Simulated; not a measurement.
# Single-point calculation of Li4Mo

Li4Mo (P6mm, 5 atoms in the cell), computed with DFT PBE, scalar-relativistic, plane waves, PAW, spin-polarised.

The structure was made by a generator, so it may or may not be a known phase. Figures and captions count atoms from 1; the log counts them from 0 in places.

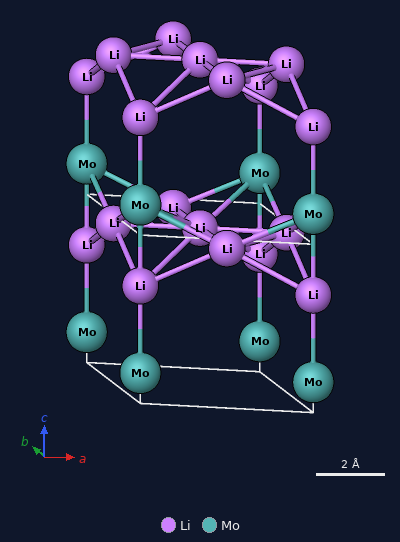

Fig. 1: The input geometry (ball-and-stick view of the cell of the calculation, repeated 1 × 1 × 2, seen slightly off an axis).

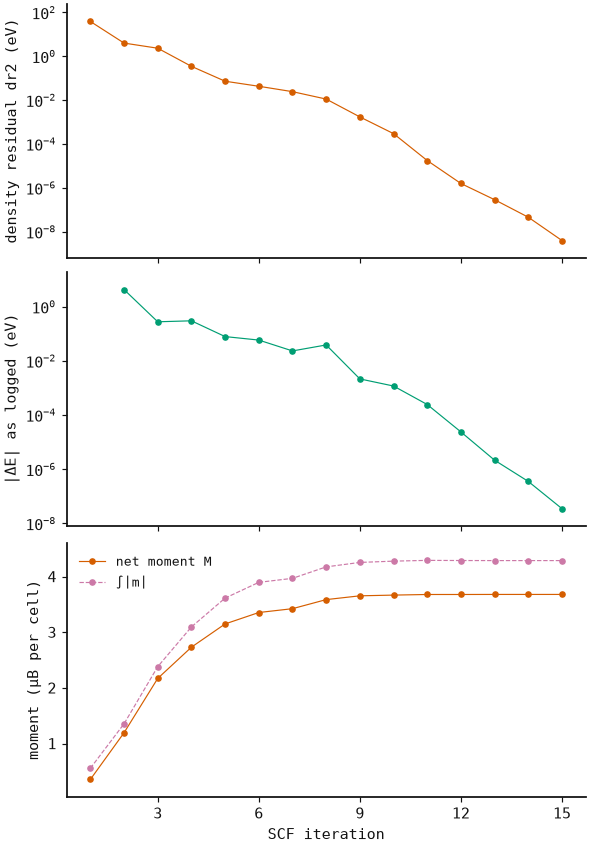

Fig. 2: Convergence of the self-consistent field: density residual dr2, size of the energy change and magnetic moment against the SCF iteration. The residual falls at every step. The net moment goes from 0.4 to 3.7 μB per cell.

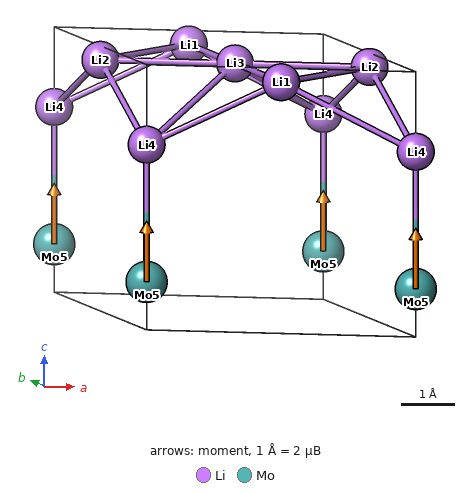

Fig. 3: Magnetic moments of the sites as orange arrows (ball-and-stick view of the cell of the calculation, seen slightly off an axis; atoms are numbered from 1 in the order of the input); small moments hardly show. The run is collinear, so the axis drawn is arbitrary. Site moments: Mo5 (2.39 μB). They are counted near the atoms and needn't add up to the moment of the cell.

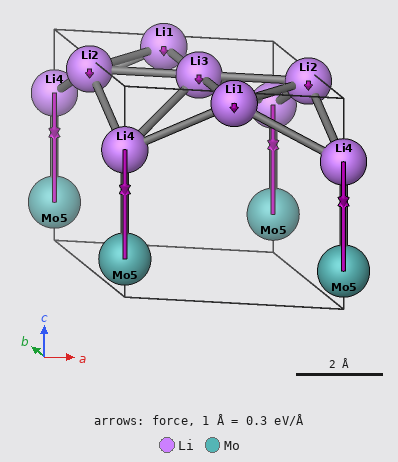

Fig. 4: Forces on the atoms as pink arrows (ball-and-stick view of the cell of the calculation, seen slightly off an axis; atoms are numbered from 1 in the order of the input). The largest act on Mo5 (0.55 eV/Å); Li4 (0.33 eV/Å). The geometry is not a stationary point of this energy.

The input that produced these results follows, with the program's output.

Input:
```yaml
crystal:
  lattice:
    - [5.2119097923, 0.0, 0.0]
    - [-2.6059548961, 4.5136462824, 0.0]
    - [0.0, 0.0, 5.1091801276]
  atoms:
    - { symbol: Li, position: [0.5, 0.0, 0.9472628117] }
    - { symbol: Li, position: [0.0, 0.5, 0.9472628117] }
    - { symbol: Li, position: [0.5, 0.5, 0.9472628117] }
    - { symbol: Li, position: [0.0, 0.0, 0.698597653] }
    - { symbol: Mo, position: [0.0, 0.0, 0.1809381819], spin: 1.0 }
basis:
  ecutwfc: 420
kpoints:
  mp_grid: { grid: [6, 6, 4] }
hamiltonian:
  xc: pbe
scf:
  occupations: { method: gaussian, width: 0.1 }
  lower_state_search: "off"
output:
  forces: true
  stress: true
  eigenvalues: true
  populations: true
magnetization:
  spin_polarized: true
```

Run as:
```bash
dft run input.yaml --threads 1 --pin off --max-ram 2560MiB --backend cpu --events-out ev --progress --plain --runs-dir out
```

Log:
```
Engine: dft, aarch64-unknown-linux-gnu
Pseudopotentials: kind: paw
Pseudopotential: Li, paw, valence charge 3, recommended cutoff 420 eV (normal), Li.paw
Pseudopotential: Mo, paw, valence charge 14, recommended cutoff 420 eV (normal), Mo.paw
Functional definition: PBE
  parameter kappa = 0.804
  parameter beta = 0.06672455060314922
  exchange = pbe_x(kappa = kappa, mu = beta*pi^2/3)
  correlation = pbe_c(beta = beta)
Crystal: 5 atoms, lattice volume = 120.192 Å³
Basis set: ecut = 420 eV, 2351 PW (Γ), exchange–correlation on 72×72×72 points (8 copies of the dense FFT grid, shifted against one another)
Bands: 19, of which v1, the nominal top of the filled ones, is band 13 counted from 1 (12 counted from 0)
Symmetry: 12 space group operations
Space group: P6mm (ITA 183), of the structure as read, at distance tolerance 4.9e-5 Å
Magnetic group: BNS 183.185 (UNI 1415), of the structure as read, at distance tolerance 4.9e-5 Å
k-points: 21 of 144 (time reversal used)
Non-local potential: Li, projectors of the file, l = 0: 3, l = 1: 2, l = 2: 1
Non-local potential: Mo, projectors of the file, l = 0: 3, l = 1: 2, l = 2: 2, l = 3: 1
PAW form: soft (Blöchl's): semilocal exchange-correlation on the pseudo side does not see the compensation charge
PAW one-centre angular grid: Li, 110 points (default); XC on 64 Gauss nodes
PAW one-centre angular grid: Mo, 590 points (default); XC on 64 Gauss nodes
Initial density: superposition of atomic densities (chi_scale 0.1, normalization cell, long waves kept (reshape's long-wave potential 0.01 eV rms))
Starting moments: Σ|m| = 1 μB on 1 of 5 sites
Initial wavefunctions: pseudopotential atomic-orbital guess
Functional: x = pbe(κ = 0.804, μ = 0.2195149727645171), c = pbe(β = 0.06672455060314922)
SCF iter   1: F=—  HF=-5773.886598 eV  |F-HF|=—  |Δ(HF+E_count)|=         —  Δρ=6.39e-2 (↑6.39e-2 ↓4.16e-2)  dr2=3.89e1  dr2_m=2.46e-1  M=0.355 μB ∫|m|=0.556 μB  β_m=0.30  ethr=3.10e-3  ⟨swp⟩=5.3  Hψ=3642  notcnv=0
preconditioner: auto → Kerker (q_TF=auto, 2.114 Å⁻¹)  [metal: Δε(μ)=0.032 eV  Ē_g=3.113 eV  σ=0.100 eV  W_gap=0.18  n_scr=20 (ndim 8)  ℏωp=10.7 eV  f_vac=0.000  D(μ)=2.80/eV (n_scr^D=20)]
spin=Collinear: Kerker preconditioning applied to the charge; magnetization (m = ρ↑ − ρ↓) channel mixes plain (no charge-response kernel on spin).
SCF iter   2: F=—  HF=-5769.610335 eV  |F-HF|=—  |Δ(HF+E_count)|=    4.28e0  Δρ=1.84e-2 (↑1.58e-2 ↓1.84e-2)  dr2=4.01e0  dr2_m=5.79e-2  M=1.194 μB ∫|m|=1.355 μB  β_m=1.00  ethr=3.10e-3  ⟨swp⟩=3.0  Hψ=2054  notcnv=1  defer=37
SCF iter   3: F=—  HF=-5769.333480 eV  |F-HF|=—  |Δ(HF+E_count)|=   2.77e-1  Δρ=1.97e-2 (↑1.97e-2 ↓1.54e-2)  dr2=2.34e0  dr2_m=2.08e-1  M=2.170 μB ∫|m|=2.381 μB  β_m=1.00  ethr=3.10e-3  ⟨swp⟩=2.2  Hψ=1195  notcnv=0  defer=36
SCF iter   4: F=—  HF=-5769.032051 eV  |F-HF|=—  |Δ(HF+E_count)|=   3.01e-1  Δρ=1.22e-2 (↑6.06e-3 ↓1.22e-2)  dr2=3.49e-1  dr2_m=7.11e-2  M=2.731 μB ∫|m|=3.095 μB  β_m=1.00  ethr=3.10e-3  ⟨swp⟩=2.5  Hψ=1276  notcnv=0  defer=36
SCF iter   5: F=—  HF=-5769.110883 eV  |F-HF|=—  |Δ(HF+E_count)|=   7.88e-2  Δρ=7.18e-3 (↑7.18e-3 ↓6.65e-3)  dr2=7.30e-2  dr2_m=4.34e-2  M=3.149 μB ∫|m|=3.613 μB  β_m=1.00  ethr=1.34e-3  ⟨swp⟩=2.1  Hψ=1257  notcnv=0  defer=33
SCF iter   6: F=—  HF=-5769.169472 eV  |F-HF|=—  |Δ(HF+E_count)|=   5.86e-2  Δρ=4.09e-3 (↑4.09e-3 ↓2.95e-3)  dr2=4.30e-2  dr2_m=1.14e-2  M=3.354 μB ∫|m|=3.896 μB  β_m=0.30  ethr=2.81e-4  ⟨swp⟩=2.2  Hψ=1322  notcnv=0  defer=28
Mixer restart at iter 6: flushing history
spin-set hold released at iteration 6 (site moments contracting): the magnetisation degrees of freedom join the quasi-Newton model from the next iteration; the mixer history was flushed
SCF iter   7: F=—  HF=-5769.192794 eV  |F-HF|=—  |Δ(HF+E_count)|=   2.33e-2  Δρ=3.25e-3 (↑3.25e-3 ↓3.14e-3)  dr2=2.44e-2  dr2_m=9.97e-3  M=3.423 μB ∫|m|=3.968 μB  β_m=0.65  ethr=1.65e-4  ⟨swp⟩=1.1  Hψ=785  notcnv=0  defer=28
SCF iter   8: F=—  HF=-5769.231466 eV  |F-HF|=—  |Δ(HF+E_count)|=   3.87e-2  Δρ=2.48e-3 (↑2.48e-3 ↓9.25e-4)  dr2=1.12e-2  dr2_m=2.64e-3  M=3.586 μB ∫|m|=4.174 μB  β_m=0.65  ethr=9.37e-5  ⟨swp⟩=2.0  Hψ=969  notcnv=0  defer=28
SCF iter   9: F=—  HF=-5769.233621 eV  |F-HF|=—  |Δ(HF+E_count)|=   2.16e-3  Δρ=8.98e-4 (↑4.69e-4 ↓8.98e-4)  dr2=1.72e-3  dr2_m=3.98e-4  M=3.654 μB ∫|m|=4.254 μB  β_m=0.83  ethr=4.32e-5  ⟨swp⟩=2.1  Hψ=1073  notcnv=0  defer=27
SCF iter  10: F=—  HF=-5769.234802 eV  |F-HF|=—  |Δ(HF+E_count)|=   1.18e-3  Δρ=3.68e-4 (↑1.54e-4 ↓3.68e-4)  dr2=2.97e-4  dr2_m=5.37e-5  M=3.667 μB ∫|m|=4.277 μB  β_m=0.91  ethr=6.62e-6  ⟨swp⟩=2.0  Hψ=1027  notcnv=0  defer=28
SCF iter  11: F=—  HF=-5769.235047 eV  |F-HF|=—  |Δ(HF+E_count)|=   2.45e-4  Δρ=8.41e-5 (↑4.56e-5 ↓8.41e-5)  dr2=1.76e-5  dr2_m=2.27e-6  M=3.678 μB ∫|m|=4.291 μB  β_m=0.96  ethr=1.14e-6  ⟨swp⟩=2.0  Hψ=1124  notcnv=0  defer=28
SCF iter  12: F=—  HF=-5769.235023 eV  |F-HF|=—  |Δ(HF+E_count)|=   2.39e-5  Δρ=2.70e-5 (↑1.06e-5 ↓2.70e-5)  dr2=1.58e-6  dr2_m=1.88e-7  M=3.678 μB ∫|m|=4.288 μB  β_m=0.98  ethr=6.79e-8  ⟨swp⟩=2.0  Hψ=1093  notcnv=0  defer=29
SCF iter  13: F=—  HF=-5769.235025 eV  |F-HF|=—  |Δ(HF+E_count)|=   2.16e-6  Δρ=1.22e-5 (↑5.51e-6 ↓1.22e-5)  dr2=2.88e-7  dr2_m=6.46e-8  M=3.679 μB ∫|m|=4.287 μB  β_m=0.99  ethr=6.07e-9  ⟨swp⟩=2.0  Hψ=1184  notcnv=0  defer=29
iter 14 did not close the SCF: its close was put off for a magnetic moment that had not settled (scf_convergence_deferred on its scf_iter line)
SCF iter  14: F=-5769.235026 eV  HF=-5769.235026 eV  |F-HF|=1.17e-8  |Δ(HF+E_count)|=   3.56e-7  Δρ=4.08e-6 (↑2.68e-6 ↓4.08e-6)  dr2=4.57e-8  dr2_m=8.68e-9  M=3.679 μB ∫|m|=4.287 μB  β_m=0.99  ethr=3.85e-10  ⟨swp⟩=7.6  Hψ=3501  notcnv=0
SCF iter  15: F=-5769.235026 eV  HF=-5769.235026 eV  |F-HF|=2.21e-9  |Δ(HF+E_count)|=   3.52e-8  Δρ=1.31e-6 (↑1.15e-6 ↓1.31e-6)  dr2=3.95e-9  dr2_m=1.31e-9  M=3.679 μB ∫|m|=4.287 μB  ethr=1.76e-10  ⟨swp⟩=2.0  Hψ=2514  notcnv=0
SCF 1 converged in 15 iterations: F = -5769.235026 eV  dr2 = 3.95e-9
  greatest PAW one-centre occupation: 1.000 electrons in one spin orbital (limit 2), on the Li atom at site 3 (counted from 0), in its partial waves of l = 0
SCF converged after 15 iterations
Magnetization: 3.6790 μB (14.8395 up, 11.1605 down)
Absolute magnetization: 4.2892 μB (∫|ρ↑−ρ↓|, with the PAW one-centre terms)
Spin contamination: 0.2592 ħ² per cell (⟨S²⟩ above its minimum at these occupations)
Per-site moments (μB) at R_I (Å): [(-0.014272668940489517, 1.0749563946660812), (-0.01427266894048932, 1.0749563946660812), (-0.014272668940489642, 1.0749563946660812), (0.04054749634267808, 1.0165504160591807), (2.3929694772597103, 1.0165504160591807)]
Free energy (F): -5769.235026 eV
Harris-Foulkes:  -5769.235026 eV  (|F-HF|=2.21e-9)
Internal energy: -5769.212627 eV  (E = F + TS)
E sigma→0 (E₀):  -5769.223827 eV
Entropy (-TS):   -0.022398 eV (-4.480 meV/atom)
Fermi energy:    2.497289 eV
--- Per-component energies (eV) ---
  E_band       = -645.001072
  E_kinetic    = 527.453598
  E_local      = -2488.008230  (includes V_loc(G=0)·N_el)
  E_nonlocal   = 16.435422
  E_hartree    = 886.879185
  E_xc         = -221.304133
  E_vxc        = -277.414198  (∫ρ·V_xc dr)
  E_paw        = -3287.557733  (= ΣΔE_a)
  E_vpaw       = -197.227458  (= ΣTr[D̂ρ^β])
  E_aug_tail   = 0.000104  (compensation charges beyond the density's cutoff)
  E_ewald      = -1203.110841
  E_smearing   = -0.022398  (= −TS)
  E_closure    = -0.000000  (closes the sum)
  Σ components = -5769.235026   (vs F -5769.235026, Δ=0.00e0)
--- Forces (eV/Å), atoms counted from 1 ---
  atom   1  Li     0.00000000    -0.00000000    -0.07200576
  atom   2  Li     0.00000000     0.00000000    -0.07200576
  atom   3  Li     0.00000000    -0.00000000    -0.07200576
  atom   4  Li     0.00000000     0.00000000    -0.33305984
  atom   5  Mo     0.00000000    -0.00000000     0.54905713
  max |Σ_I F_I| component: 2.00e-5 eV/Å
--- Stress (GPa, compression-positive) ---
        2.324998       0.000000       0.000000
        0.000000       2.324998      -0.000000
        0.000000      -0.000000       1.899798
  P = ⅓ Tr σ = 2.1833 GPa (21.833 kbar)
--- Band table (eV; the first three rows and the last of 42) ---
  k-point 0 ↑: bands = ["-58.8011", "-43.6701", "-43.6193", "-43.6193", "-43.5405", "-33.0410", "-33.0410", "-32.9799", "-1.1554", "0.7856", "1.2316", "1.2316", "1.2783", "1.2783", "4.0285", "4.0285", "4.0941", "4.1346", "4.6741"]
  k-point 1 ↑: bands = ["-58.8010", "-43.6702", "-43.6193", "-43.6193", "-43.5410", "-33.0410", "-33.0410", "-32.9779", "-0.9077", "0.7513", "1.1121", "1.1121", "1.2428", "1.2428", "2.1800", "4.2429", "4.5434", "4.5434", "6.9612"]
  k-point 2 ↑: bands = ["-58.8010", "-43.6702", "-43.6193", "-43.6193", "-43.5416", "-33.0410", "-33.0410", "-32.9760", "-0.5151", "0.8456", "0.9736", "0.9736", "0.9892", "1.2542", "1.2542", "4.3641", "5.1982", "5.1982", "7.7821"]
  k-point 20 ↓: bands = ["-56.9125", "-43.6746", "-43.6746", "-43.6492", "-43.5246", "-30.9682", "-30.8802", "-30.8802", "1.3675", "1.5585", "1.5585", "2.6648", "2.6648", "3.2252", "3.6176", "4.3836", "4.3836", "4.7115", "4.7115"]
--- Löwdin populations: 5 sites ---
  site symbol       q [e]    m [muB]
     0     Li      2.7343    -0.0971
     1     Li      2.7343    -0.0971
     2     Li      2.7343    -0.0971
     3     Li      2.7758     0.0271
     4     Mo     14.5913     3.9508
  spilling = 0.016539 (of n_electrons = 26.000000)
```

File populations.tsv:
```
# site	symbol	l	j	q_up	q_dn
# orbitals = lowdin
# n_electrons = 26.000000
# spilling = 0.016539
0	Li	0_1S	-	0.982832	0.982119
0	Li	0_2S	-	0.335763	0.433597
1	Li	0_1S	-	0.982832	0.982119
1	Li	0_2S	-	0.335763	0.433597
2	Li	0_1S	-	0.982832	0.982119
2	Li	0_2S	-	0.335763	0.433597
3	Li	0_1S	-	0.986361	0.982506
3	Li	0_2S	-	0.415073	0.391846
4	Mo	0_4S	-	0.986005	0.987023
4	Mo	0_5S	-	0.634657	0.458035
4	Mo	1_4P	-	2.995306	2.995459
4	Mo	2_4D	-	4.655086	0.879701
```

Summary:

| quantity | value |
| --- | --- |
| outcome | converged |
| space group (tolerance 0.01 Å) | P6mm (183) |
| electrons treated | 26 |
| free energy | −5769.2350 eV |
| Fermi energy | 2.497 eV |
| gap on the k-point mesh | none (metallic) |
| net moment of the cell | 3.68 μB |
| integrated absolute moment | 4.29 μB |
| pressure | 2.18 GPa |
| largest force (length of the vector) | 0.549 eV/Å |
| hardware | 1 thread of Arm Neoverse V1, 24 GiB of memory available, shared host |
| wall time | 17 s |
| peak memory | 0.36 GiB |
